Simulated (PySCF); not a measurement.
**C3H7NO2Si: density, localisation and related maps**

Input file:

```
{"job": {"kind": "uv", "xc": "PBE0", "basis": "def2-SVPD", "nstates": 8, "ntriplets": 3}, "charge": 0, "multiplicity": 1}
N      2.276152    -0.496610    -0.468933
C      1.868129     0.532599     0.303656
O      2.593953     1.467362     0.577093
Si     0.064310     0.440451     0.939880
C     -1.456628     0.719000    -0.184969
C     -1.740138    -0.752523     0.119377
O     -0.540946    -1.107529     0.815380
H      3.234044    -0.532932    -0.785145
H      1.695387    -1.308502    -0.584981
H     -0.053336     1.028098     2.270985
H     -2.224382     1.398944     0.165473
H     -1.275834     0.905225    -1.239039
H     -1.849203    -1.395659    -0.754397
H     -2.592186    -0.898396     0.783541
```

Run with:

```sh
OMP_NUM_THREADS=1 python probes_run.py task.json out
```

Geometry: GFN2-xTB.

All numbers below come from PySCF, PBE0/def2-SVPD, SCF density, gas phase.

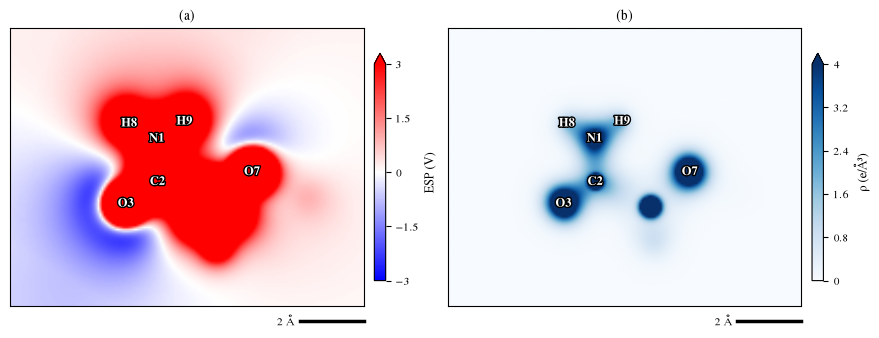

Figure 1. (a) electrostatic potential; (b) electron density on the plane of atoms C2, N1 and H9.

Describe what can be read from this map.

Answer. The plane passes through N, C, O and H nuclei. C–O (1.21 Å): ρ is about 3.3 e/Å³ halfway. C–N (1.35 Å): the density is about 2.4 e/Å³ at the midpoint. N–H (1.00 Å): ρ at the midpoint is about 2.9 e/Å³. In this plane, outside the dense part of the molecule, the potential is most negative (−2.3 V) near O3.

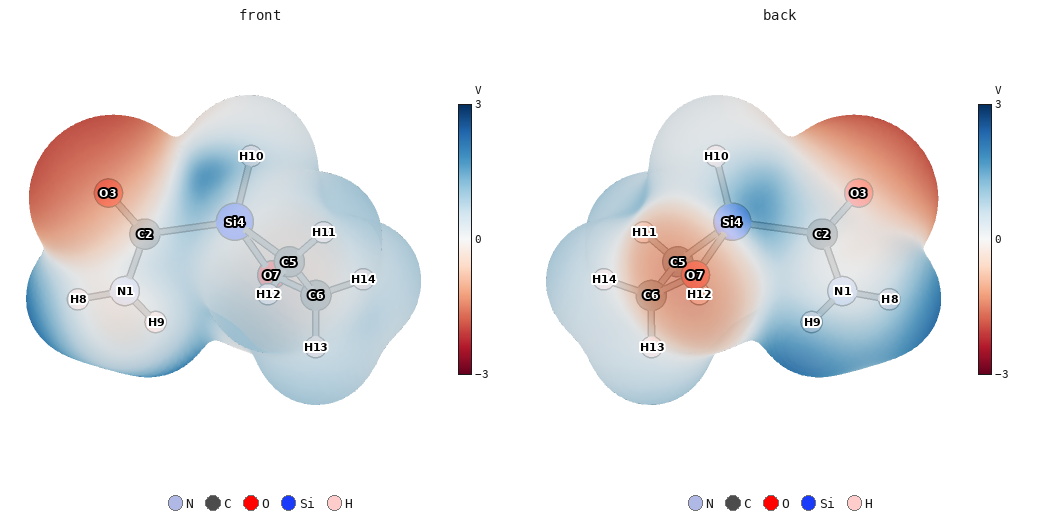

Figure 2. The electrostatic potential painted on the density surface at 0.002 e/bohr³, seen from the front and from behind; the colour scale runs from red (negative) to blue (positive).

Which sites attract a positive test charge, and which a negative one?

Answer. A positive charge is drawn to the negative regions and a negative charge to the positive ones. The most negative region (about −1.9 V, or −44 kcal/mol for a unit charge) lies over O3, the most positive (about +2.1 V, or +48 kcal/mol for a unit charge) over H8 and H9. O3 is a likely acceptor of a hydrogen bond.

What dipole moment does the calculation give?

Answer. Its dipole moment is 3.23 D.

Cost: the TDDFT PBE0/def2-SVPD run behind this (14 atoms in its input) took 92 s of wall time on one thread of Intel Xeon at 2.5 GHz, with a peak memory of 0.84 GiB. The host was shared, so the time is rough.
